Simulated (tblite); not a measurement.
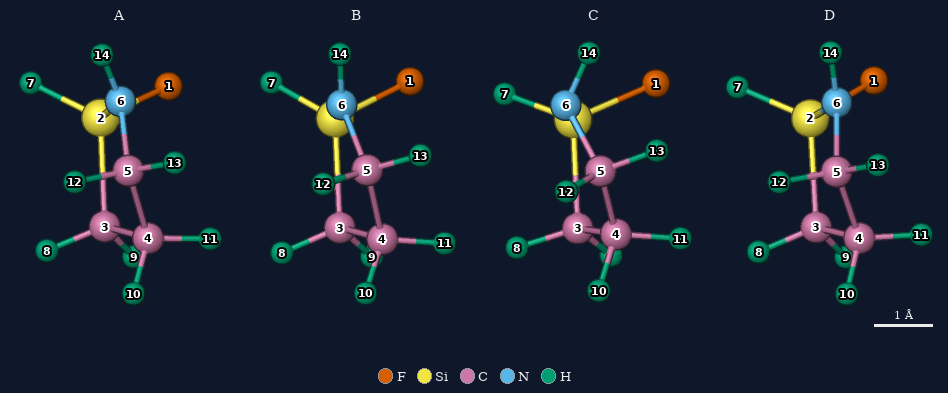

4 geometries from one relaxation of C3H8FNSi, in shuffled order. The picture is a ball-and-stick view, seen from a free direction.

Level of theory: GFN2-xTB geometry optimisation, gas phase (tblite 0.8.0). 

> Order the frames from highest to lowest energy.

C, B, A, D. They are steps 0, 12, 29, 70, at +81.9 kJ/mol, +10.9 kJ/mol, +3.64 kJ/mol relative to the last. Over 70 geometry steps the energy falls by 81.9 kJ/mol. N6 moves most after the best rigid fit: 0.61 Å. By element the largest moves are N 0.61 Å, H 0.60 Å, F 0.50 Å, C 0.14 Å, Si 0.02 Å. Some distances before and after: Si2–N6 1.801 → 1.708 Å, C4–C5 1.451 → 1.528 Å, F1–Si2 1.683 → 1.616 Å, C3–C4 1.480 → 1.532 Å. Bond angles that change, for instance: Si2–N6–H14 111.7° → 126.1°, F1–Si2–H7 113.4° → 103.6°, C4–C5–N6 114.2° → 106.0°. Among other motions, torsion angles change about C4–C5 by about 35°.

Run time: the GFN2-xTB geometry optimisation behind this (14 atoms in its input) took 0.35 s (wall time) on one thread of Arm Neoverse V1, with a peak memory of 0.18 GiB. The host was shared with other jobs.
